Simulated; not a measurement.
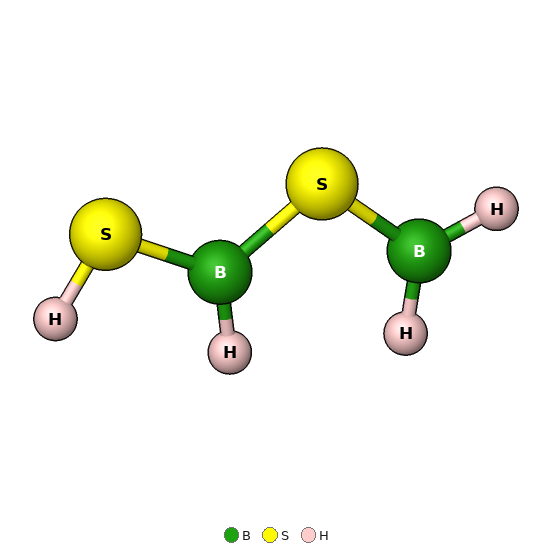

The computed structure is the end point of a PBE0-D4/def2-TZVP optimisation. Program: an electronic-structure code.

At this fixed geometry, give HOMO energy (eV) at these levels: B3LYP-D4/def2-TZVPP; BLYP-D4/def2-TZVPP; HSE06 (plane-wave form)-D4/def2-TZVPP; PBE0-D4/def2-QZVPP; PBE0-D4/def2-SVP; r2SCAN0-D4/def2-TZVPP; ωB97M-V/def2-TZVPP.

```csv
level,HOMO energy (eV)
B3LYP-D4/def2-TZVPP,−7.76
BLYP-D4/def2-TZVPP,−6.74
HSE06 (plane-wave form)-D4/def2-TZVPP,−7.62
PBE0-D4/def2-QZVPP,−8.03
PBE0-D4/def2-SVP,−7.95
r2SCAN0-D4/def2-TZVPP,−8.17
ωB97M-V/def2-TZVPP,−10.08
```

Run times: 7 timed runs behind this (inputs of 8 atoms) took 1.1 to 9 s of wall time each (median 4.1 s), on 2 threads of Intel Xeon Platinum 8124M. The hosts were shared with other jobs. The program was a development build.
